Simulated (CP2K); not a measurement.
# HNCO (isocyanic acid) at HF/3-21G

What is the energy change on altering one bond length of HNCO (isocyanic acid) at HF/3-21G? 

The results are computed with CP2K 2026.2.

6 further runs of the same task are left out: 5 that didn't finish, 1 set aside as unsound or not needed.

### Step 1. The system as given

HNCO has 4 atoms, charge 0, and is taken as a singlet. SMILES: `N=C=O`. Geometry: relaxed at PBE0-D4/def2-TZVP.

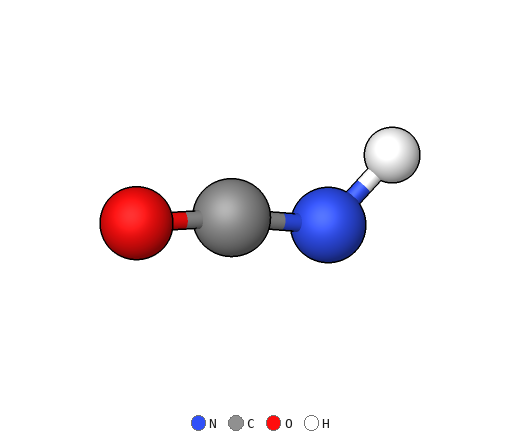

Viewed from a chosen angle; nitrogen blue, carbon grey, oxygen red, hydrogen white.

### Step 2. A single-point energy at HF/3-21G

File molecule.inp:

```
&GLOBAL
  PROJECT_NAME molecule
  RUN_TYPE ENERGY
  PRINT_LEVEL MEDIUM
&END GLOBAL

&FORCE_EVAL
  METHOD QUICKSTEP
  &DFT
    BASIS_SET_FILE_NAME ./3_21g.basis
    POTENTIAL_FILE_NAME POTENTIAL
    CHARGE 0
    MULTIPLICITY 1
    &QS
      METHOD GAPW
      EPS_DEFAULT 1.0E-10
    &END QS
    # real-space grids
    &MGRID
      CUTOFF 280
      REL_CUTOFF 50
      NGRIDS 4
    &END MGRID
    # cluster boundary conditions
    &POISSON
      PERIODIC NONE
      POISSON_SOLVER MULTIPOLE
    &END POISSON
    &SCF
      SCF_GUESS ATOMIC
      EPS_SCF 1.0E-07
      MAX_SCF 80
      ADDED_MOS 10
      &DIAGONALIZATION
        ALGORITHM STANDARD
      &END DIAGONALIZATION
      &MIXING
        METHOD DIRECT_P_MIXING
        ALPHA 0.4
      &END MIXING
    &END SCF
    &XC
      &XC_FUNCTIONAL NONE
      &END XC_FUNCTIONAL
      &HF
        FRACTION 1
        &SCREENING
          EPS_SCHWARZ 1.0E-10
          SCREEN_ON_INITIAL_P F
        &END SCREENING
        &INTERACTION_POTENTIAL
          POTENTIAL_TYPE COULOMB
        &END INTERACTION_POTENTIAL
        &MEMORY
          MAX_MEMORY 1050
        &END MEMORY
      &END HF
    &END XC
    &PRINT
      &MOMENTS
        PERIODIC F
        REFERENCE COM
        MAX_MOMENT 1
      &END MOMENTS
      &MO ON
        ENERGIES T
        OCCUPATION_NUMBERS T
        NDIGITS 6
        &EACH
          QS_SCF 0
        &END EACH
        ADD_LAST NUMERIC
      &END MO
      &LOWDIN ON
      &END LOWDIN
      &HIRSHFELD OFF
      &END HIRSHFELD
    &END PRINT
  &END DFT
  &SUBSYS
    &CELL
      ABC [angstrom] 9.9 8.1 7.8
      PERIODIC NONE
    &END CELL
    &COORD
      N      0.505000    -0.390800    -0.422600
      C     -0.462300     0.160800     0.046400
      O     -1.461800     0.645200     0.383400
      H      1.419000    -0.415200    -0.007200
    &END COORD
    &TOPOLOGY
      &CENTER_COORDINATES
      &END CENTER_COORDINATES
    &END TOPOLOGY
    &KIND N
      BASIS_SET 3-21G
      POTENTIAL ALL
      LEBEDEV_GRID 194
      RADIAL_GRID 100
    &END KIND
    &KIND C
      BASIS_SET 3-21G
      POTENTIAL ALL
      LEBEDEV_GRID 194
      RADIAL_GRID 100
    &END KIND
    &KIND O
      BASIS_SET 3-21G
      POTENTIAL ALL
      LEBEDEV_GRID 194
      RADIAL_GRID 100
    &END KIND
    &KIND H
      BASIS_SET 3-21G
      POTENTIAL ALL
      LEBEDEV_GRID 194
      RADIAL_GRID 100
    &END KIND
  &END SUBSYS
&END FORCE_EVAL
```

On the command line:

```bash
OMP_NUM_THREADS=1 cp2k.psmp -i molecule.inp > molecule.out 2>&1
```

What it wrote, shortened:

```text
CP2K| version string:                                       CP2K version 2026.2
[...]
 GLOBAL| Method name                                                        CP2K
[...]
 GLOBAL| Run type                                                         ENERGY
[...]
 DFT| Spin restricted Kohn-Sham (RKS) calculation                            RKS
 DFT| Multiplicity                                                             1
[...]
 DFT| Charge                                                                   0
[...]
 QS| Method:                                                                GAPW
[...]
 QS| Density cutoff [a.u.]:                                                140.0
[...]
 QS| Relative density cutoff [a.u.]:                                        25.0
[...]
                             - Atoms:                                          4
[...]
                             - Spherical basis functions:                     29
[...]
 Number of electrons:                                                         22
[...]
     1 P_Mix/Diag. 0.40E+00    0.6     1.05759549      -167.6844273506 -1.68E+02
[...]
    22 DIIS/Diag.  0.96E-07    0.1     0.00000005      -166.8079563801  2.84E-14
  *** SCF run converged in    22 steps ***
[...]
  Overlap energy of the core charge distribution:               0.00001528126588
  Self energy of the core charge distribution:               -151.23291754897375
  Core Hamiltonian energy:                                    -20.14987357797123
  Hartree energy:                                              48.36790324634880
  Exchange-correlation energy:                                  0.00000000000000
  Hartree-Fock Exchange energy:                               -20.27587290036589
[...]
                     Mulliken Population Analysis
 #  Atom  Element  Kind  Atomic population                           Net charge
       1     N        1          7.794646                             -0.794646
       2     C        2          5.015458                              0.984542
       3     O        3          8.569552                             -0.569552
       4     H        4          0.620345                              0.379655
 # Total charge                             22.000000                 -0.000000
[...]
  Dipole moment [Debye]
    X=  0.2457969E+01 Y= -0.1319262E+00 Z=  0.1006002E+01  Total=      2.6591456
 ENERGY| Total FORCE_EVAL ( QS ) energy [hartree]           -166.807956380108692
[...]
```

It took 4.2 s on 1 thread of Arm Neoverse V1, shared host; peak memory 0.36 GiB.

### Step 3. The distorted shape

File run.inp:

```
&GLOBAL
   PROJECT run
   RUN_TYPE ENERGY
   PRINT_LEVEL MEDIUM
&END

&FORCE_EVAL
   METHOD Quickstep
   &DFT
      BASIS_SET_FILE_NAME ./3_21g.basis
      POTENTIAL_FILE_NAME POTENTIAL
      CHARGE 0
      MULTIPLICITY 1
      &QS
         METHOD GAPW
         EPS_DEFAULT 1.0E-10
      &END
      &MGRID
         CUTOFF 280
         REL_CUTOFF 50
         NGRIDS 4
      &END
      &POISSON
         PERIODIC NONE
         POISSON_SOLVER MULTIPOLE
      &END
      &SCF
         SCF_GUESS ATOMIC
         EPS_SCF 1.0E-07
         MAX_SCF 150
         ADDED_MOS 3
         &DIAGONALIZATION
            ALGORITHM STANDARD
         &END
         &MIXING
            METHOD DIRECT_P_MIXING
            ALPHA 0.4
         &END
      &END
      &XC
         &XC_FUNCTIONAL NONE
         &END
         &HF
            FRACTION 1
            &SCREENING
               EPS_SCHWARZ 1.0E-10
               SCREEN_ON_INITIAL_P F
            &END
            &INTERACTION_POTENTIAL
               POTENTIAL_TYPE COULOMB
            &END
            &MEMORY
               MAX_MEMORY 1050
            &END
         &END
      &END
      &PRINT
         &MOMENTS
            PERIODIC F
            REFERENCE COM
            MAX_MOMENT 1
         &END
         &MO ON
            ENERGIES T
            OCCUPATION_NUMBERS T
            NDIGITS 6
            &EACH
               QS_SCF 0
            &END
            ADD_LAST NUMERIC
         &END
         &LOWDIN ON
         &END
         &HIRSHFELD OFF
         &END
      &END
   &END
   &SUBSYS
      &CELL
         ABC [angstrom] 11 8.1 7.9
         PERIODIC NONE
      &END
      &COORD
         SCALED T
         N    0.49799932   0.43936296   0.44215905
         C    0.41006295   0.50746173   0.50152614
         O    0.31919932   0.56726420   0.54418437
         H    0.68080068   0.43273580   0.55784095
      &END
      &KIND N
         BASIS_SET 3-21G
         POTENTIAL ALL
         LEBEDEV_GRID 194
         RADIAL_GRID 100
      &END
      &KIND C
         BASIS_SET 3-21G
         POTENTIAL ALL
         LEBEDEV_GRID 194
         RADIAL_GRID 100
      &END
      &KIND O
         BASIS_SET 3-21G
         POTENTIAL ALL
         LEBEDEV_GRID 194
         RADIAL_GRID 100
      &END
      &KIND H
         BASIS_SET 3-21G
         POTENTIAL ALL
         LEBEDEV_GRID 194
         RADIAL_GRID 100
      &END
   &END
&END
```

On the command line:

```bash
OMP_NUM_THREADS=1 cp2k.psmp run.inp > run.out
```

What it wrote, shortened:

```text
CP2K| version string:                                       CP2K version 2026.2
[...]
 GLOBAL| Method name                                                        CP2K
[...]
 GLOBAL| Run type                                                         ENERGY
[...]
 DFT| Spin restricted Kohn-Sham (RKS) calculation                            RKS
 DFT| Multiplicity                                                             1
[...]
 DFT| Charge                                                                   0
[...]
 QS| Method:                                                                GAPW
[...]
 QS| Density cutoff [a.u.]:                                                140.0
[...]
 QS| Relative density cutoff [a.u.]:                                        25.0
[...]
                             - Atoms:                                          4
[...]
                             - Spherical basis functions:                     29
[...]
 Number of electrons:                                                         22
[...]
     1 P_Mix/Diag. 0.40E+00    0.6     1.03611478      -167.2057157722 -1.67E+02
[...]
    29 DIIS/Diag.  0.14E-06    0.2     0.00000010      -166.5740209367  0.00E+00
  *** SCF run converged in    29 steps ***
[...]
  Overlap energy of the core charge distribution:               0.00001503204146
  Self energy of the core charge distribution:               -151.23291754897375
  Core Hamiltonian energy:                                    -20.58373779184778
  Hartree energy:                                              48.97699527972039
  Exchange-correlation energy:                                  0.00000000000000
  Hartree-Fock Exchange energy:                               -20.02735630768319
[...]
                     Mulliken Population Analysis
 #  Atom  Element  Kind  Atomic population                           Net charge
       1     N        1          7.550696                             -0.550696
       2     C        2          5.137982                              0.862018
       3     O        3          8.543542                             -0.543542
       4     H        4          0.767780                              0.232220
 # Total charge                             22.000000                 -0.000000
[...]
  Dipole moment [Debye]
    X=  0.3092923E+01 Y= -0.1236736E+00 Z=  0.1338629E+01  Total=      3.3724467
 ENERGY| Total FORCE_EVAL ( QS ) energy [hartree]           -166.574020936697337
[...]
```

Wall time 6.3 s (1 thread of Arm Neoverse V1, shared host); peak memory 0.4 GiB.

### Step 4. Outcome

Level: HF/3-21G.

| quantity | value |
| --- | --- |
| first shape: total energy | -166.80796 Eh |
| first shape: dipole moment | 2.66 D |
| first shape: HOMO energy | -11.82 eV |
| first shape: LUMO energy | 4.82 eV |
| first shape: HOMO–LUMO gap | 16.63 eV |
| distorted shape: total energy | -166.57402 Eh |
| distorted shape: dipole moment | 3.37 D |
| distorted shape: HOMO energy | -10.40 eV |
| distorted shape: LUMO energy | -2.40 eV |
| distorted shape: HOMO–LUMO gap | 8.00 eV |
| energy change with the N1–H4 bond stretched from 1.004 to 2.209 Å | 6.366 eV |

In words: One bond (distorted shape) is far stretched, which a spin-restricted single reference describes badly; a broken-symmetry solution may lie lower. With the N1–H4 bond stretched from 1.004 to 2.209 Å the energy rises by 6.37 eV (147 kcal/mol). The first shape isn't relaxed at this level, so the change isn't measured from a minimum. A restricted reference can't describe the breaking bond well at this length.
